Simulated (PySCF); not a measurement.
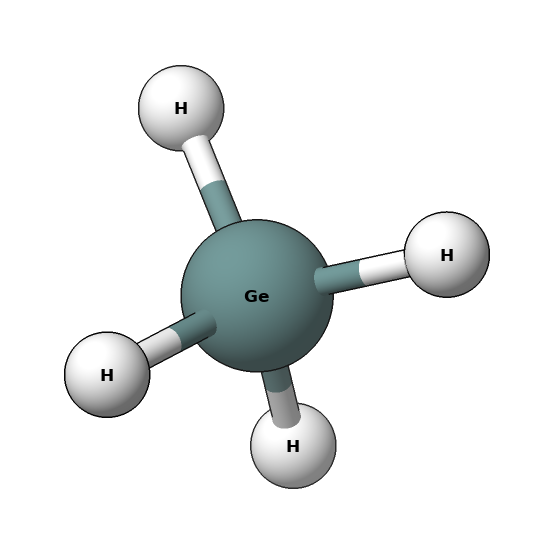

The picture comes from a calculation with PySCF.

Ball-and-stick drawing of a structure.

What is the molecular formula?

GeH₄, 5 atoms: 1 germanium and 4 hydrogen.

What is the point group of this geometry?

Td.

Timing: the PBE0-D3(BJ)/def2-SVP geometry optimisation behind this (5 atoms in its input) needed 2.5 s of wall time on one thread of Intel Xeon 6975P-C, with a peak memory of 0.26 GiB. The host was shared with other jobs.
